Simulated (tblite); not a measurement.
# AlGeSiNH5SCl (SMILES [SH][Al]([Cl])[N]1[SiH2][GeH2]1): GFN1-xTB

What is the vertical ionisation energy of AlGeSiNH5SCl at GFN1-xTB? The job is set up through a Python script.

Program for the calculation: tblite 0.8.0.

13 further runs of the same task are left out: 1 that didn't finish, 12 set aside as unsound or not needed.

## (1) Starting point

The species is AlGeSiNH5SCl (11 atoms), meant as a singlet with charge 0. SMILES: `[SH][Al]([Cl])[N]1[SiH2][GeH2]1`. Geometry: a rough force-field guess. This is one conformer, not always the lowest.

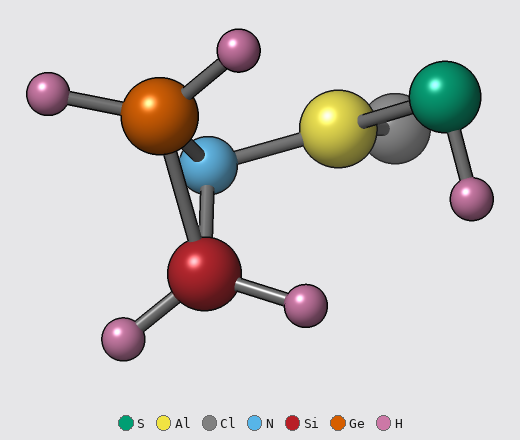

The structure, seen from a chosen angle (sulfur teal, aluminium yellow, chlorine grey, nitrogen blue, silicon red, germanium orange, hydrogen pink).

## (2) Energy and forces at GFN1-xTB

The input, run.py:

```python
# GFN1-xTB energy and gradient
import json
import numpy as np
from tblite.interface import Calculator

symbols = ["S", "Al", "Cl", "N", "Si", "Ge", "H", "H", "H", "H", "H"]
numbers = np.array([16, 13, 17, 7, 14, 32, 1, 1, 1, 1, 1])
positions = np.array([  # bohr
    [4.569736, 1.281423, 1.766327],
    [1.793539, -1.982701, 1.473419],
    [2.312458, -5.252305, 3.970126],
    [-1.028956, -1.814893, -0.609815],
    [-2.919249, 0.896486, 0.195965],
    [-0.553690, 0.324277, -3.386011],
    [3.102363, 2.474974, 3.704619],
    [-5.582440, 0.612838, -0.164406],
    [-1.707557, 2.610279, 2.179043],
    [2.171673, 1.381768, -3.387334],
    [-2.034479, -0.640050, -5.702627],
])

xtb = Calculator("GFN1-xTB", numbers, positions, charge=0, uhf=0)
xtb.set("verbosity", 0)
sp = xtb.singlepoint()

print(f"Energy: {sp.get('energy') * 27.211386:.8f} eV")
eps = np.atleast_2d(sp.get("orbital-energies")) * 27.211386
occ = np.atleast_2d(sp.get("orbital-occupations"))
filled = occ.sum(axis=0) if eps.shape[0] == 1 else occ[0]
homo = np.nonzero(filled > 0.5)[0].max()
print(f"HOMO {eps[0, homo]:.4f} eV")
if homo + 1 < eps.shape[1]:
    print(f"LUMO {eps[0, homo + 1]:.4f} eV, gap {eps[0, homo + 1] - eps[0, homo]:.4f} eV")
mu = sp.get("dipole") * 2.541746
print(f"|mu|: {np.linalg.norm(mu):.4f} D, components " + " ".join(f"{c:.4f}" for c in mu))
q = sp.get("charges")
g = sp.get("gradient")
print("atom     charge      dE/dx        dE/dy        dE/dz   (Eh/bohr)")
for i, s in enumerate(symbols):
    print(f"{s:<2}{i + 1:<3} {q[i]:9.4f} {g[i, 0]:12.7f} {g[i, 1]:12.7f} {g[i, 2]:12.7f}")
print(f"gradient norm {np.linalg.norm(g):.6f} Eh/bohr")
out = {k: np.asarray(sp.get(k)).tolist() for k in ("energy", "gradient", "charges", "dipole", "orbital-energies", "orbital-occupations")}
out.update(symbols=symbols, positions=(positions * 0.529177210903).tolist())
json.dump(out, open("results.json", "w"))
```

On the command line:

```
$ python run.py
```

Standard output:

```text
Energy: -509.57852730 eV
HOMO -10.0166 eV
LUMO -7.9199 eV, gap 2.0967 eV
|mu|: 3.1258 D, components -1.8971 2.4613 0.3367
atom     charge      dE/dx        dE/dy        dE/dz   (Eh/bohr)
S 1     -0.1873    0.0317365    0.0046565   -0.0248975
Al2      0.4107   -0.0163351    0.0004184   -0.0141111
Cl3     -0.2089    0.0030783   -0.0172555    0.0134917
N 4     -0.4458    0.0072247    0.0185438   -0.0373485
Si5      0.2992   -0.0329904   -0.0042298    0.0114793
Ge6      0.1345    0.0059546   -0.0422434    0.0192762
H 7      0.1347   -0.0192406    0.0169894    0.0255303
H 8     -0.0237    0.0083028    0.0013467   -0.0086621
H 9     -0.0520    0.0184170    0.0092134    0.0069785
H 10    -0.0323    0.0105947    0.0105420    0.0130904
H 11    -0.0291   -0.0167426    0.0020186   -0.0048272
gradient norm 0.102256 Eh/bohr
```

Run time: 0.14 s. Hardware: 1 thread of Intel Xeon Platinum 8488C (Sapphire Rapids), shared host.

## (3) The doublet cation: energy and one-electron properties at GFN1-xTB

The input, script.py:

```python
"""GFN1-xTB solvation energies"""
import json
import numpy as np
from tblite.interface import Calculator

symbols = ["S", "Al", "Cl", "N", "Si", "Ge", "H", "H", "H", "H", "H"]
numbers = np.array([16, 13, 17, 7, 14, 32, 1, 1, 1, 1, 1])
positions = np.array([
    [2.418200, 0.678100, 0.934700],
    [0.949100, -1.049200, 0.779700],
    [1.223700, -2.779400, 2.100900],
    [-0.544500, -0.960400, -0.322700],
    [-1.544800, 0.474400, 0.103700],
    [-0.293000, 0.171600, -1.791800],
    [1.641700, 1.309700, 1.960400],
    [-2.954100, 0.324300, -0.087000],
    [-0.903600, 1.381300, 1.153100],
    [1.149200, 0.731200, -1.792500],
    [-1.076600, -0.338700, -3.017700],
]) / 0.52917721

def energy(solvent=None):
    tb = Calculator("GFN1-xTB", numbers, positions, charge=1, uhf=1)
    tb.set("verbosity", 0)
    if solvent:
        tb.add("alpb-solvation", solvent)
    return tb.singlepoint()

res = energy()
solvents = ["nitromethane", "dioxane", "benzaldehyde", "ethylacetate"]
runs = [energy(s) for s in solvents]
print(f"gas phase: E = {res.get('energy'):.8f} Eh, dipole {np.linalg.norm(res.get('dipole')) * 2.541746:.3f} D")
print("solvent          dG(solv)/kcal/mol   dipole/D")
for s, x in zip(solvents, runs):
    print(f"{s:<14} {(x.get('energy') - res.get('energy')) * 627.5095:12.4f} {np.linalg.norm(x.get('dipole')) * 2.541746:12.3f}")
out = {k: np.asarray(res.get(k)).tolist() for k in ("energy", "gradient", "charges", "dipole", "orbital-energies", "orbital-occupations")}
out.update(symbols=symbols, positions=(positions * 0.529177210903).tolist(), state_energies=[float(x.get("energy")) for x in runs], state_dipoles=[float(np.linalg.norm(x.get("dipole"))) for x in runs])
json.dump(out, open("results.json", "w"))
```

On the command line:

```
$ python script.py
```

Standard output:

```text
gas phase: E = -18.27454872 Eh, dipole 5.626 D
solvent          dG(solv)/kcal/mol   dipole/D
nitromethane       -47.6878        6.913
dioxane            -39.9447        6.594
benzaldehyde       -48.6104        6.653
ethylacetate       -47.9156        6.638
```

It took 0.18 s on 1 thread of Intel Xeon Platinum 8488C (Sapphire Rapids), shared host.

Atomic charges (e):

```csv
atom,Mulliken
S1,-0.137
Al2,+0.472
Cl3,-0.059
N4,-0.409
Si5,+0.490
Ge6,+0.416
H7,+0.165
H8,+0.035
H9,-0.010
H10,+0.007
H11,+0.030
```

## (4) Summary of results

Level: GFN1-xTB.

| quantity | value |
| --- | --- |
| singlet AlGeSiNH5SCl: total energy | -18.72667 Eh |
| singlet AlGeSiNH5SCl: dipole moment | 3.13 D |
| singlet AlGeSiNH5SCl: HOMO energy | -10.02 eV |
| singlet AlGeSiNH5SCl: LUMO energy | -7.92 eV |
| singlet AlGeSiNH5SCl: HOMO–LUMO gap | 2.10 eV |
| singlet AlGeSiNH5SCl: largest force on an atom | 2.407 eV/Å |
| doublet cation: total energy | -18.27455 Eh |
| doublet cation: HOMO energy (as the program lists it) | -14.62 eV |
| doublet cation: LUMO energy (as the program lists it) | -12.18 eV |
| doublet cation: largest force on an atom | 2.240 eV/Å |
| vertical ionisation energy (to the doublet cation) | 12.303 eV |

Removing an electron at fixed nuclei costs 12.30 eV (284 kcal/mol). The largest force (singlet AlGeSiNH5SCl) is 2.41 eV/Å: the shape isn't a stationary point for this species at this level. No empirical shift is applied, and without it xTB methods put this difference several eV too high. Mulliken charges (singlet AlGeSiNH5SCl) run from -0.45 on N4 to +0.41 on Al2.
